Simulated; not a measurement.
**C2H4AlCl (SMILES C=[CH][AlH][Cl]): CCSD/def2-SVP**

What is the electronic atomisation energy of C2H4AlCl at CCSD/def2-SVP? 

The calculation is run with an electronic-structure code.

55 further runs of the same task are left out: 55 set aside as unsound or not needed. Runs told in other sessions of the task aren't counted.

### Step 1. The molecule

The species is C2H4AlCl (8 atoms), meant as a singlet with charge 0. SMILES: `C=[CH][AlH][Cl]`. The shape is that of a PBE0-D4/def2-TZVP optimisation. This is one conformer, not always the lowest.

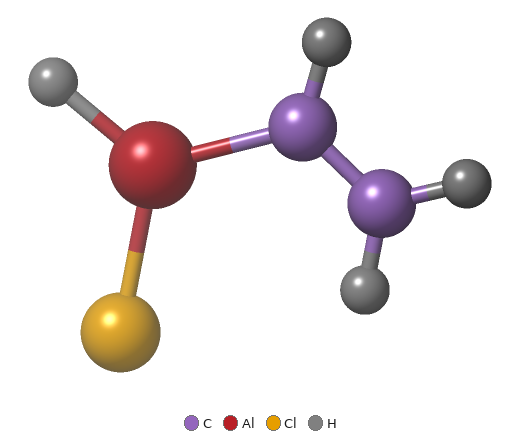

Viewed from a chosen angle; carbon purple, aluminium red, chlorine amber, hydrogen grey.

### Step 2. The energy at CCSD/def2-SVP

The input, job.yaml:

```yaml
crystal:
  periodic: [false, false, false]
  atoms:
    - {symbol: C, position_ang: [-0.360500, 1.303800, -0.310600]}
    - {symbol: C, position_ang: [0.455600, 0.478900, 0.350300]}
    - {symbol: Al, position_ang: [0.279600, -1.437300, 0.212700]}
    - {symbol: Cl, position_ang: [-1.264200, -2.156100, -1.022900]}
    - {symbol: H, position_ang: [-1.156200, 0.930300, -0.951000]}
    - {symbol: H, position_ang: [-0.276800, 2.387000, -0.246600]}
    - {symbol: H, position_ang: [1.226800, 0.936000, 0.970800]}
    - {symbol: H, position_ang: [1.187800, -2.499800, 0.941600]}
basis:
  gaussian:
    orbitals: def2-SVP
scf:
  omitted_lower_state_checks: [cluster_reference, increment]
accuracy: high
correlation:
  method: ccsd
  frozen_orbitals: {Al: 5, C: 1, Cl: 5, H: 0}
```

Launch:

```console
$ dft run job.yaml --threads 1 --pin off --max-ram 3480MiB --events-out events.jsonl --progress --plain --runs-dir runs
```

The program printed:

```text
Warning: RAYON_NUM_THREADS=1 ignored (pool sized by the plan → 1); use --threads N
[... 11 lines left out ...]
12 core orbitals not correlated: weight in the atoms' cores, before any rotation towards them, 1.000 or more for the frozen orbitals, at most 0.000 for the correlated occupied ones
[... 24 lines left out ...]
Total energy: -21218.25269215 eV, -779.7564041884 hartree
Checks for a lower state left out: cluster_reference, increment
```

Run time: 19 s. Hardware: 1 thread of Arm Neoverse N1, shared host; peak memory 0.41 GiB.

### Step 3. The Al atom

The input, job.yaml:

```yaml
crystal:
  periodic: [false, false, false]
  atoms:
    - symbol: Al
      position_ang: [0.000000, 0.000000, 0.000000]
basis:
  gaussian: {orbitals: def2-SVP}
magnetization: {spin_polarized: true, initial_magnetization: 1}
correlation: {method: ccsd, frozen_orbitals: {Al: 5}}
accuracy: high
scf: {omitted_lower_state_checks: [cluster_reference, increment]}
```

Run the same way, it converges to -241.83289 Eh (log not shown).

### Step 4. The C atom at the same level

The input, in.yaml:

```yaml
crystal:
  periodic: [false, false, false]
  atoms:
    - {symbol: C, position_ang: [0.000000, 0.000000, 0.000000]}
basis:
  gaussian:
    orbitals: def2-SVP
scf:
  omitted_lower_state_checks: [cluster_reference, increment]
correlation:
  method: ccsd
  frozen_orbitals: {C: 1}
accuracy: high
magnetization:
  spin_polarized: true
  initial_magnetization: 2
```

Run the same way, it converges to -37.71440 Eh (log not shown).

### Step 5. The Cl atom at the same level

The input, job.yaml:

```yaml
crystal:
  periodic: [false, false, false]
  atoms:
    - {symbol: Cl, position_ang: [0.000000, 0.000000, 0.000000]}
basis:
  gaussian: {orbitals: def2-SVP}
magnetization: {spin_polarized: true, initial_magnetization: 1}
correlation: {method: ccsd, frozen_orbitals: {Cl: 5}}
accuracy: high
scf: {omitted_lower_state_checks: [cluster_reference, increment]}
```

Launch:

```console
$ dft run job.yaml --threads 1 --pin off --max-ram 3480MiB --events-out events.jsonl --progress --plain --runs-dir runs
```

The program printed:

```text
Warning: RAYON_NUM_THREADS=1 ignored (pool sized by the plan → 1); use --threads N
[... 13 lines left out ...]
5 core orbitals not correlated: weight in the atoms' cores, before any rotation towards them, 1.000 or more for the frozen orbitals, at most 0.000 for the correlated occupied ones
[... 15 lines left out ...]
Total energy: -12502.13449201 eV, -459.4449683303 hartree
Checks for a lower state left out: cluster_reference, increment
```

It took 0.41 s on 1 thread of Arm Neoverse N1, shared host.

### Step 6. The H atom: a single-point energy at UHF/def2-SVP

The input, input.yaml:

```yaml
crystal:
  periodic: [false, false, false]
  atoms:
    - {symbol: H, position_ang: [0.000000, 0.000000, 0.000000]}
basis:
  gaussian:
    orbitals: def2-SVP
magnetization:
  spin_polarized: true
  initial_magnetization: 1
hamiltonian:
  xc: hf
accuracy: high
```

Launch:

```console
$ dft run input.yaml --threads 1 --pin off --max-ram 3480MiB --events-out events.jsonl --progress --plain --runs-dir runs
```

The program printed:

```text
Warning: RAYON_NUM_THREADS=1 ignored (pool sized by the plan → 1); use --threads N
Functional definition: HF
  name "HF"
  exchange = exact_x
  correlation = 0
15 factors; integrals over basis functions are off by at most 8.9e-10 eV
mean field evaluation 1: about -13.5522 eV, gradient 1.6e0 eV
mean field evaluation 2: about -13.5522 eV, gradient 1.6e0 eV
mean field evaluation 4: about -13.5861 eV, gradient 1.4e-4 eV
mean field evaluation 8: about -13.5861 eV, gradient 3.1e-14 eV
mean field -13.58605754 eV, -0.4992784057 hartree, gradient 4.2e-10 eV, S^2 0.750000; 0 other end points of the search recorded, 0 dependent functions left out
reference -13.58605754 eV, -0.4992784057 hartree; 1, 0 occupied and 4, 5 virtual orbitals, 15 factors
Total energy: -13.58605754 eV, -0.4992784057 hartree
```

Wall time 0.08 s (1 thread of Arm Neoverse N1, shared host).

### Step 7. Summary of results

At CCSD/def2-SVP, 12 core orbitals frozen:

| quantity | value |
| --- | --- |
| molecule: total energy | -779.75640 Eh |
| molecule: correlation energy (12 core orbitals frozen) | -500.6 mEh |
| molecule: T1 diagnostic | 0.011 |
| Al atom: total energy | -241.83289 Eh |
| Al atom: correlation energy (5 core orbitals frozen) | -43.6 mEh |
| Al atom: ⟨S²⟩ of the reference determinant | 0.758 |
| Al atom: T1 diagnostic | 0.013 |
| C atom: total energy | -37.71440 Eh |
| C atom: correlation energy (1 core orbital frozen) | -69.2 mEh |
| C atom: ⟨S²⟩ of the reference determinant | 2.007 |
| C atom: T1 diagnostic | 0.007 |
| Cl atom: total energy | -459.44497 Eh |
| Cl atom: correlation energy (5 core orbitals frozen) | -125.7 mEh |
| Cl atom: ⟨S²⟩ of the reference determinant | 0.755 |
| Cl atom: T1 diagnostic | 0.005 |
| H atom: total energy | -0.49928 Eh |
| H atom: ⟨S²⟩ | 0.750 |
| electronic atomisation energy | 28.644 eV |

Taking the molecule apart into free atoms costs 28.64 eV (2764 kJ/mol), before zero-point energy and without spin-orbit coupling.
